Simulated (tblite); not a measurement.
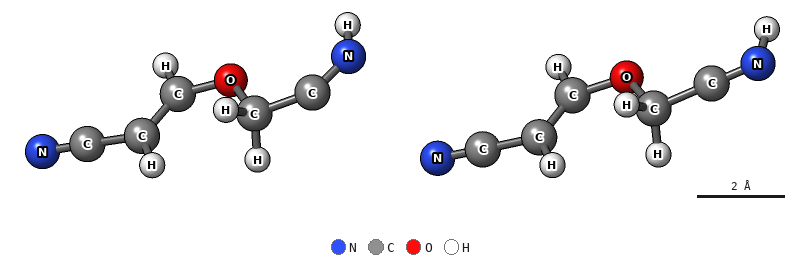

Two geometries of C5H5N2O (multiplicity 2), drawn at one scale. One is the start of a relaxation, the other its converged end. The picture is a ball-and-stick view, seen from a free direction.

Theory: GFN2-xTB geometry optimisation, gas phase in tblite. 

Which of the two is the end point?

Answer. The left one is the relaxed one. The largest move after the best rigid fit is that of an H atom, 0.59 Å. By element the largest moves are H 0.59 Å, N 0.39 Å, C 0.31 Å, O 0.16 Å. Near-neighbour distances that change, for instance: C–O 1.370 → 1.336 Å, C–N 1.181 → 1.212 Å, C–C 1.435 → 1.404 Å, C–H 1.100 → 1.084 Å. Among the angles between lasting bonds that change: C–C–N 179.8° → 142.3°, C–N–H 111.4° → 130.1°, O–C–H 107.6° → 110.4°. After 51 geometry steps the energy has fallen by 11.9 kcal/mol. Cost: 0.21 s on 1 thread of Arm Neoverse V2 (shared host).
